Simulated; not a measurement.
## Run report: C$_{3}$H$_{9}$ClO$_{3}$Ti, single-point calculation

The run: single-point calculation of C$_{3}$H$_{9}$ClO$_{3}$Ti, multiplicity 2. Method and program: UKS r2SCAN50/aug-pcseg-2.

The geometry comes from this level: PBE0-D4/def2-TZVP.

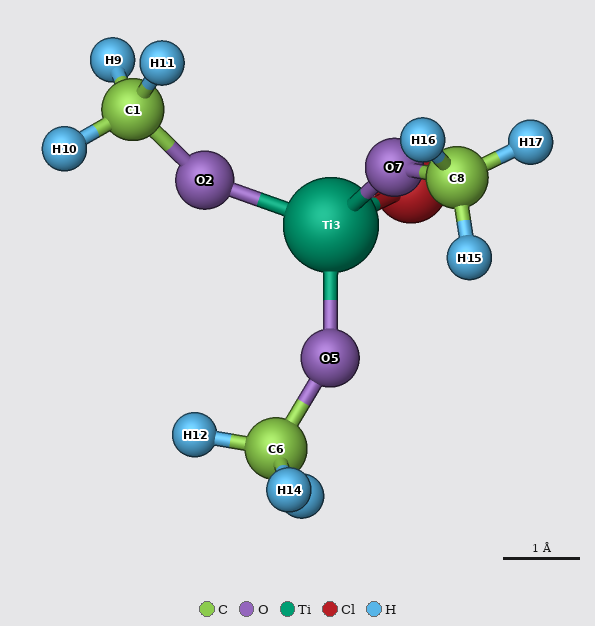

Figure 1. The structure as given in the input (ball-and-stick view, seen at a tilt; atoms are numbered from 1 in the order of the input). Sticks mark near contacts. Bond lengths as drawn: Cl–Ti 2.24 Å, C–H 1.09 to 1.10 Å, C–O 1.39 Å and O–Ti 1.77 Å.

## Input file
```yaml
crystal:
  periodic: [false, false, false]
  atoms:
    - {symbol: C, position_ang: [0.888371, 0.381940, 2.651839]}
    - {symbol: O, position_ang: [1.076715, 0.066690, 1.307872]}
    - {symbol: Ti, position_ang: [0.482665, -0.735761, -0.151932]}
    - {symbol: Cl, position_ang: [1.692571, -2.580088, -0.538797]}
    - {symbol: O, position_ang: [0.626419, 0.366562, -1.527505]}
    - {symbol: C, position_ang: [1.148269, 1.544329, -2.058177]}
    - {symbol: O, position_ang: [-1.215325, -1.177343, 0.071195]}
    - {symbol: C, position_ang: [-2.512742, -1.206693, -0.435714]}
    - {symbol: H, position_ang: [1.615710, -0.159195, 3.264616]}
    - {symbol: H, position_ang: [1.033368, 1.455707, 2.805710]}
    - {symbol: H, position_ang: [-0.120288, 0.111299, 2.981616]}
    - {symbol: H, position_ang: [1.629862, 2.146465, -1.280428]}
    - {symbol: H, position_ang: [1.888609, 1.307332, -2.828298]}
    - {symbol: H, position_ang: [0.346966, 2.133664, -2.514585]}
    - {symbol: H, position_ang: [-2.589450, -0.615208, -1.354225]}
    - {symbol: H, position_ang: [-3.210068, -0.801202, 0.303881]}
    - {symbol: H, position_ang: [-2.800754, -2.238899, -0.656969]}
basis:
  gaussian: {orbitals: aug-pcseg-2, fitting: {mean_field: def2-universal-jkfit}}
magnetization: {spin_polarized: true, initial_magnetization: 1}
hamiltonian: {xc: {name: r2SCAN50}}
output: {forces: true}
```

Run on 4 CPU threads, shared host.

Run as:
```bash
dft run in.yaml --threads 4 --pin off --events-out ev --progress --plain --max-ram 66560MiB --backend cuda --devices 0, --max-vram 37GiB
```

## Log
```
Error: a molecule whose nuclei and cores have a total charge of 90 cannot have a net charge of 0 together with 1 unpaired electrons
```

## Outcome

| quantity | value |
| --- | --- |
| outcome | refused by the program |

## Diagnosis

The input was spoiled on purpose: the charge and multiplicity don't fit the number of electrons. The program refused the input: “a molecule whose nuclei and cores have a total charge of 90 cannot have a net charge of 0 together with 1 unpaired electrons”

The run behind this (17 atoms in its input) lasted 0.05 s of wall time on one NVIDIA H100 GPU, with 4 threads of AMD EPYC 7R13. The machine and GPU were shared, and the program was a development build.
